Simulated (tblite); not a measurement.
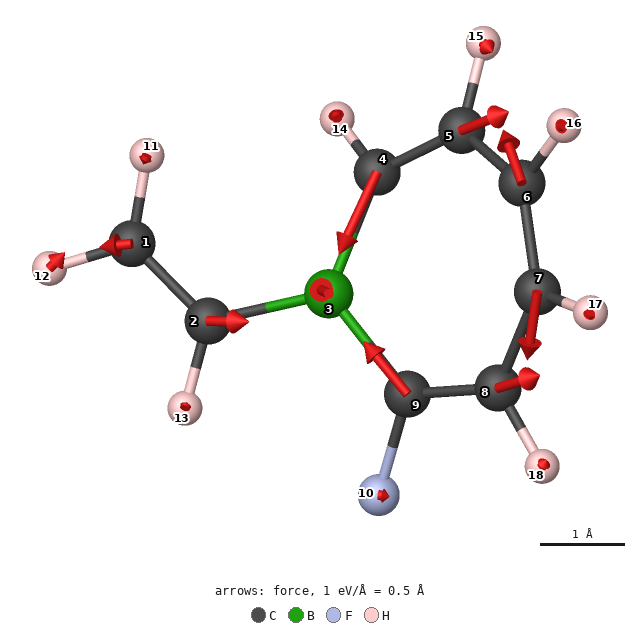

Starting geometry of C8H8BF with the computed forces as red arrows. The picture is a ball-and-stick view, seen at a tilt.

Method: GFN2-xTB geometry optimisation, gas phase (tblite 0.8.0). 

> Is this structure relaxed? If not, where do the atoms go?

It isn't relaxed: the largest force vector, on C4, is 2.21 eV/Å. The final displacements have little in common with the starting forces (cosine between the two patterns 0.13). The energy falls by 36.2 kJ/mol in 61 geometry steps. The largest move after the best rigid fit is that of H16, 0.63 Å. Largest moves by element: H 0.63 Å, F 0.60 Å, C 0.29 Å, B 0.08 Å. Near-neighbour distances that change, for instance: C5–C6 1.467 → 1.413 Å, B3–C4 1.576 → 1.524 Å, C4–C5 1.330 → 1.364 Å, C2–B3 1.591 → 1.560 Å. Bond angles that change, for instance: B3–C9–C8 124.8° → 131.0°, C8–C9–F10 118.4° → 112.6°, B3–C4–C5 124.9° → 129.9°. Among other motions, torsion angles change about B3–C4 by about 25°, B3–C9 by about 20°, C7–C8 by about 20°.

Run time: the GFN2-xTB geometry optimisation behind this (18 atoms in its input) needed 0.43 s of wall time on one thread of Arm Neoverse V1, with a peak memory of 0.18 GiB. The host was shared with other jobs, which can slow a run.
